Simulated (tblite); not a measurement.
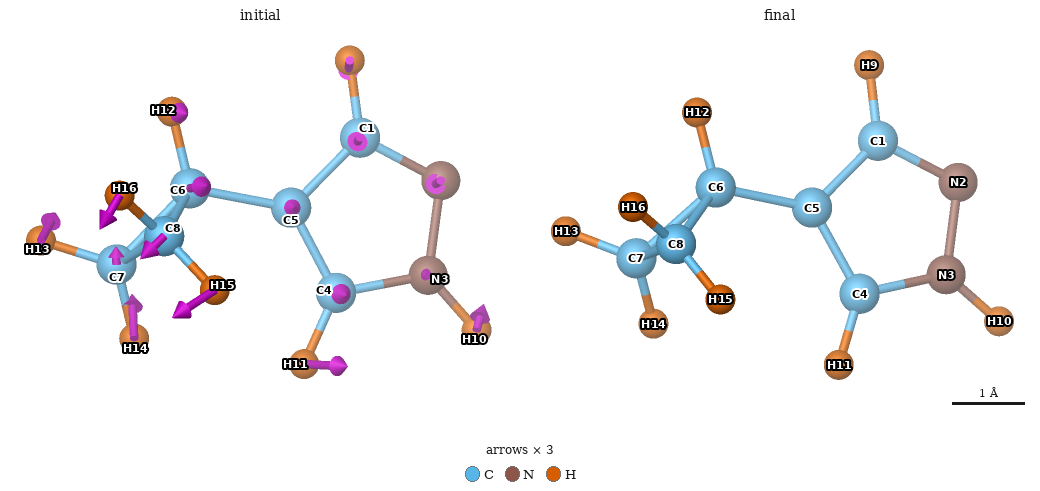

The structure of C₆H₈N₂ before (left) and after (right) a relaxation, at one scale. The purple arrows give the displacements, magnified 3 times.

A ball-and-stick model, seen at a tilt.

The calculation used tblite 0.8.0, GFN2-xTB geometry optimisation, gas phase. 

Question: Summarise the run.

Answer: The energy falls by 0.580 eV in 82 geometry steps. The atom that moves furthest after the best rigid fit is H11 (0.33 Å). Largest moves by element: H 0.33 Å, C 0.24 Å, N 0.21 Å. Some distances before and after: C7–C8 1.540 → 1.494 Å, C7–H14 1.117 → 1.079 Å, C4–H11 1.102 → 1.071 Å, C7–H13 1.110 → 1.079 Å. Among the angles between lasting bonds that change: N2–N3–H10 129.5° → 119.9°, C5–C6–C8 111.0° → 120.2°, C8–C7–H13 109.7° → 118.5°.

Timing: the GFN2-xTB geometry optimisation behind this (16 atoms in its input) needed 1.9 s of wall time on one thread of Intel Xeon at 2.5 GHz, with a peak memory of 0.18 GiB. The host was shared with other jobs, which can slow a run.
